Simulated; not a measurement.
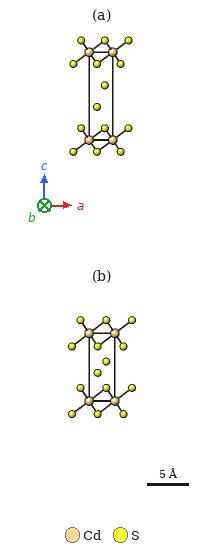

The structure of crystalline CdS₄ (a generated structure, set up in P-3m1) (coarse preliminary run) before (top) and after (bottom) a relaxation, at one scale.

A ball-and-stick model of the cell of the calculation, seen along the b axis.

Theory: DFT PBE, scalar-relativistic, plane waves, PAW.

Input file:
```yaml
crystal:
  lattice:
    - [3.36438463, 0.0, 0.0]
    - [-1.68219232, 2.91364256, 0.0]
    - [0.0, 0.0, 10.81811615]
  atoms:
    - { symbol: Cd, position: [0.0, 0.0, 0.0] }
    - { symbol: S, position: [0.33333333, 0.66666667, 0.86585528] }
    - { symbol: S, position: [0.33333333, 0.66666667, 0.37679535] }
    - { symbol: S, position: [0.66666667, 0.33333333, 0.13414472] }
    - { symbol: S, position: [0.66666667, 0.33333333, 0.62320465] }
basis:
  ecutwfc: 420
kpoints:
  mp_grid: { grid: [6, 6, 2] }
hamiltonian:
  xc: pbe
scf:
  occupations: { method: gaussian, width: 0.1 }
  lower_state_search: "off"
output:
  forces: true
  stress: true
  eigenvalues: true
relax:
  adjacent_minimum: "off"
  f_tol: 0.04
  max_steps: 70
  cell: { stress_tol: 0.4 }
```

Command:
```bash
dft run input.yaml --threads 1 --pin off --max-ram 2560MiB --backend cpu --events-out ev --progress --plain --runs-dir out
```

Q: Summarise the run.

A: After 7 accepted moves (9 points after the start) the energy has fallen by 711 meV per atom. The largest force component goes from 2.5 to 0.0042 eV/Å. The pressure goes from 5.82 to 0.03 GPa. The line search rejected the trial step at point 7 of the run, counted from 0. The SCF was repeated once at an unchanged geometry on a basis and grid sized afresh for the cell, which shifted the energy by 0.2 meV per atom at most. The largest moves relative to the cell, 0.50 Å, are those of S2 and S4. S2 goes along −c. Cd stays in place. The volume changes by −8.5 %, with a = b 3.364 → 3.665 Å (+8.9 %), c 10.818 → 8.338 Å (−22.9 %). Among the contacts that change: S3–S5 3.298 → 2.533 Å, S2–S5 3.266 → 2.813 Å, Cd1–S2 2.425 → 2.664 Å. The space group stays P-3m1 (No. 164). The run took 23 s on 1 thread of Intel(R) Xeon(R) Platinum 8259CL CPU @ 2.50GHz (Skylake/Cascade Lake) (shared host), peak memory 0.41 GiB.

Limits of the set-up: without a dispersion correction the spacing of layers or molecules that only dispersion holds together is unreliable.
